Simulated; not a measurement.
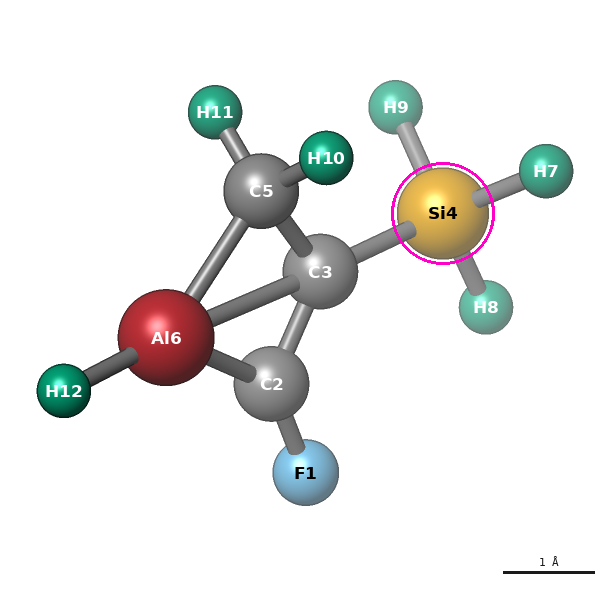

Orthographic view. Atoms fade into the background with distance from the viewer. Computed geometry: PBE0-D4/def2-TZVP optimisation. No frequency run is at hand to confirm it as a minimum.

Question: Name the neighbours of the circled atom.

Answer: The circled atom is Si4; it is bonded to C3, H7, H8, H9.

Question: Which atom is nearest the viewer?

Answer: H12, 2.3 Å in front of the mean position.

Question: Of C3 and Si4, which is nearer the viewer?

Answer: C3; the bond to Si4 points away from the viewer, so it looks shorter than its 1.87 Å.

Question: What is the shortest path along bonds from the circled atom to H11?

Answer: Si4–C3–C5–H11, 3 bonds; through space the two are 3.27 Å apart.

The PBE0-D4/def2-TZVP relaxation behind this (12 atoms in its input) took 2 min of wall time on 4 threads of Arm Neoverse V2. The host was shared, so the time is rough. The program was a development build.
